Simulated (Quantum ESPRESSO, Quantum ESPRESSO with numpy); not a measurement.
## Si: Seebeck coefficient, 300 K against p-type doping, fitted and tested on a withheld row

System: Si, 2 Si in the cell, space group Fd-3m. Cell as run: a = 3.841, b = 3.841, c = 3.841 Å, angles 60.0, 60.0, 60.0°, 2 atoms. From the study “Band extrema and thermoelectric coefficients of Si”.

Method: DFT PBEsol, scalar-relativistic, plane waves, GBRV ultrasoft pseudopotentials (Quantum ESPRESSO 7.5). Settings shared by all rows: cutoff 40 Ry. Semilocal functionals usually give gaps that are too small, and light masses that are too light along with them. Without spin–orbit coupling the valence top is threefold; the coupling would split off one band and change the heavy-hole masses.

Mean of the diagonal.

Computed values, one withheld:

```csv
p-type doping (cm⁻³),"Seebeck coefficient, 300 K (μV/K)"
1.000e17,722.5
1.000e18,?
3.000e18,432.8
1.000e19,331.8
3.000e19,243.8
1.000e20,152.9
3.000e20,76.0
1.000e21,33.5
```

What Seebeck coefficient, 300 K should the row at p-type doping = 1.000e18 cm⁻³ hold? Fit a suitable law to the other rows.

**Law.** For a non-degenerate semiconductor the Seebeck coefficient moves by (k/e) ln 10 = 198 μV/K for each decade of carriers, a straight line in log10 n. Only rows with |S| over 200 μV/K (a picked bound, near the onset of degeneracy) and past any maximum of |S| are used. In symbols, S = c0 + c1 log10 n, with Seebeck coefficient, 300 K in μV/K.

**Fit.** Least squares on 4 rows: the means are 18.4885 for log10 n and 432.725 for the value; the sums about the means are Sxx = 3.45453 and Sxy = -669.706. So c1 = Sxy/Sxx = -193.863 and c0 = 432.725 − c1 × 18.4885 = 4016.97.

```csv
p-type doping (cm⁻³),log10 n,computed,fit,computed − fit
1.000e17,17,722.5,721.30,1.20
3.000e18,18.477,432.8,434.96,-2.16
1.000e19,19,331.8,333.57,-1.77
3.000e19,19.477,243.8,241.10,2.70
```

The slope is -194 μV/K a decade, 98 % of the non-degenerate 198.

**Prediction.** At p-type doping = 1.000e18 cm⁻³, log10 n = 18, so the law predicts 527.44 μV/K. The computed value is 526.6 μV/K, 0.84 below the prediction (0.2 % of it). The row lies between fitted rows, so this is an interpolation. The miss is smaller than the rms residual of the fit, 2.03.

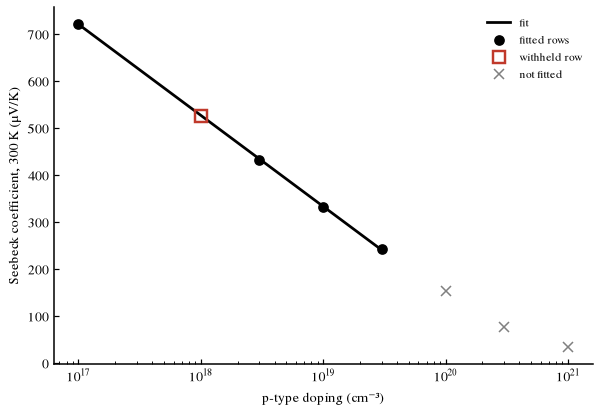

The rows, the fitted law and the withheld row.

Wall times in the study that this comes from, which may hold more runs than are used here (Quantum ESPRESSO's pw.x, PBEsol, Si, 2 atoms, cutoff 40 Ry), all on 4 MPI ranks of Arm Neoverse V1, shared host:

| run | k-mesh | dense mesh | runs | wall time |
| --- | --- | --- | --- | --- |
| SCF | 6×6×6 | – | 1 | 1.6 s |
| cell relaxation | 10×10×10 | – | 1 | 6.8 s |
| SCF | 10×10×10 | – | 1 | 2.6 s |
| states at fixed density | 18×18×18 | 18×18×18 | 1 | 8.4 s |
| bands at fixed density | – | – | 4 | 1.6 to 7.5 s each |

Each time is that of one step. Some steps read the files of earlier runs, which need not all be listed here.

[Launcher and loader lines and one remark on files are left out of these logs.]

[Logs are printed without paths, hosts, clocks, repeated set-up lines and the standing remarks that a program may print on its own settings, such as how far it seeks lower states.]

[Hosts, paths, dates, database ids (printed as entryN), source tags and the programs' standing remarks are cut or masked in the printed files.]
